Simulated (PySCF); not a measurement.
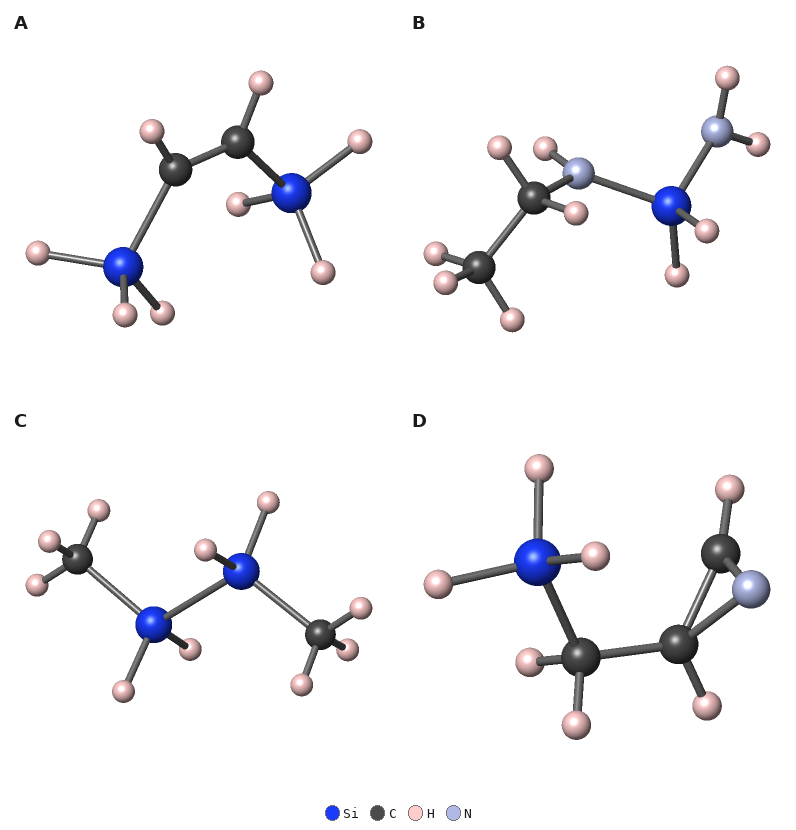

Figure drawn from computed geometries.

```xyz
15
charge 0, multiplicity 1
C    -2.2584   -0.4452   -0.3797
C    -1.2360    0.6444   -0.0845
N     0.0729    0.4105   -0.6500
Si    1.3940   -0.3865    0.1243
N     2.8565    0.2540   -0.5266
H    -3.2401   -0.2047    0.0589
H    -1.9285   -1.4141    0.0272
H    -2.3974   -0.5720   -1.4657
H    -1.1224    0.7522    1.0078
H    -1.6263    1.6166   -0.4388
H     0.0982    0.4670   -1.6635
H     1.1185   -0.1759    1.5860
H     1.5429   -1.8662   -0.0882
H     3.6888   -0.3214   -0.5698
H     3.0835    1.2379   -0.4411
```

> Which picture belongs to the input above?

B. The file holds C2H10N2Si, `CCN[SiH2]N`.

Cost: 4 timed runs behind this (inputs of 12 to 15 atoms) took 21 to 29 s of wall time each, on one thread of Arm Neoverse V1. The hosts were shared with other jobs, which can slow a run.
